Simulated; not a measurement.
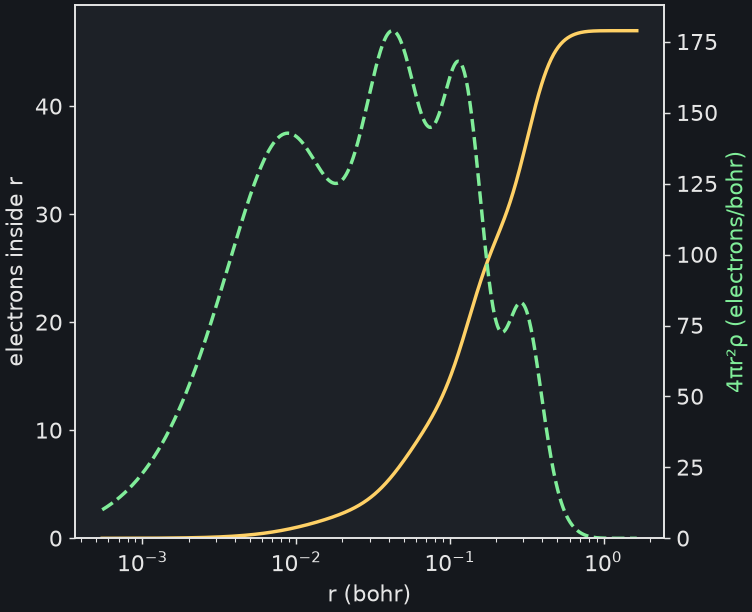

The U⁴⁵⁺ ion in the configuration [Kr] 4d10 5s1. The calculation used the in-house radial solver at this level: Dirac Kohn-Sham, PBE, spin-unpolarised, spherical densities, finite nucleus.

```
Z 92
configuration [Kr] 4d10 5s1 5p0 6s0 4f0
relativity Dirac
functional pbe,pbe
spin unpolarised
j_filling energy
nucleus finite rms 5.8571 fm
c 137.035999084
```

The plot shows the number of electrons inside radius r (solid) and the radial density 4πr²ρ (dashed).

### Read the plot.

The count levels off at 47 electrons. Half of them lie within 0.156 bohr, 90 % within 0.400 bohr and 99 % within 0.616 bohr. The radial density has minima at 0.0180, 0.0743 and 0.219 bohr, where the count stands at 2.1, 11.0 and 29.1; these part the shells that the density resolves.

Run time: the run behind this took 0.1 s on one thread (processor not recorded).
